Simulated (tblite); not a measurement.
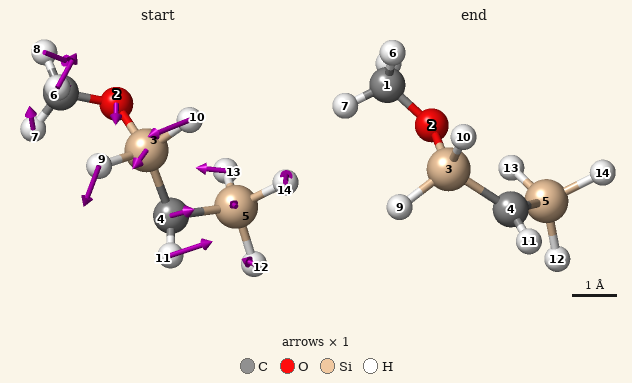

The structure of C$_{2}$H$_{9}$OSi$_{2}$ (multiplicity 2) before (left) and after (right) a relaxation, at one scale. The purple arrows give the displacements, at their true length.

Style: ball-and-stick. Shown from a free direction.

Theory: GFN2-xTB geometry optimisation, gas phase (tblite). 

### What changed between the two?

Over 185 geometry steps the energy falls by 0.804 eV. The largest move after the best rigid fit is that of H10, 1.28 Å. By element the largest moves are H 1.28 Å, C 0.72 Å, Si 0.62 Å, O 0.57 Å. Some distances before and after: O2–Si3 1.740 → 1.625 Å, C4–H11 1.111 → 1.082 Å, Si5–H14 1.449 → 1.473 Å, C4–Si5 1.837 → 1.860 Å. Bond angles that change, for instance: C1–O2–Si3 107.5° → 128.1°, Si3–C4–Si5 115.2° → 129.5°, O2–Si3–C4 108.6° → 102.4°. Among other motions, groups turn about O2–Si3 by about 55°, C1–O2 by about 20°. Cost: 0.82 s on 1 thread of Arm Neoverse V2, on a shared host.
